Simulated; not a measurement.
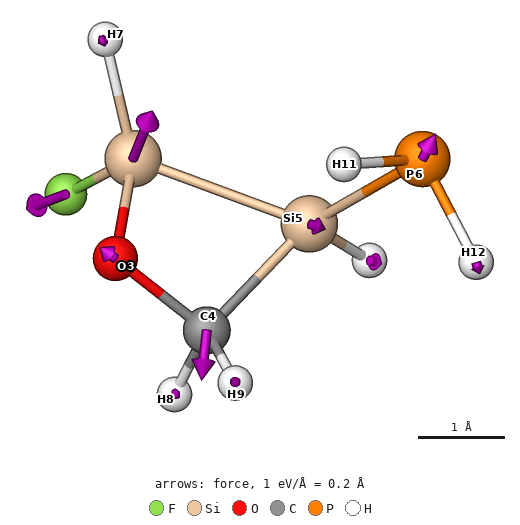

Starting geometry of CH₆FOPSi₂ with the computed forces as purple arrows. The picture is a ball-and-stick view, seen at a tilt.

The run was meant to prepare an end point of a later path (hydrogen shift) calculation, from a guessed geometry; whether the relaxed structure still is that end point isn't judged here.

These are results of an electronic-structure code, RKS PBE/def2-SVP, not measurements. (no spin polarisation; force threshold 0.02 eV/Å; at most 50 steps)

> Is this structure relaxed? If not, where do the atoms go?

It isn't relaxed: the largest force vector, on a Si atom, is 4.71 eV/Å. The final displacements have little in common with the starting forces (cosine between the two patterns 0.15). The largest move after the best rigid fit is that of the F atom, 0.60 Å. Largest moves by element: F 0.60 Å, O 0.48 Å, H 0.40 Å, P 0.22 Å, C 0.18 Å, Si 0.12 Å. Some distances before and after: Si–Si 2.206 → 2.344 Å, F–Si 1.533 → 1.642 Å, C–Si 1.861 → 1.956 Å, P–Si 2.188 → 2.282 Å. Among the angles between lasting bonds that change: Si–O–C 96.8° → 106.6°, F–Si–H 113.4° → 104.8°, C–Si–P 111.3° → 119.4°. Among other motions, torsion angles change about C–O by about 25°, Si–Si by about 20°. The energy falls by 0.817 eV in 11 geometry steps. The largest force component goes from 3.4 to 0.006 eV/Å.

The PBE/def2-SVP relaxation behind this (12 atoms in its input) took 22 s (wall time) on 2 threads of Intel Xeon 6975P-C (Granite Rapids), with a peak memory of 0.2 GiB. The command was `dft run input.yaml --threads 2 --pin off --max-ram 3072MiB --backend cpu --events-out ev --progress --plain --runs-dir out`. The host was shared with other jobs. The program was a development build.
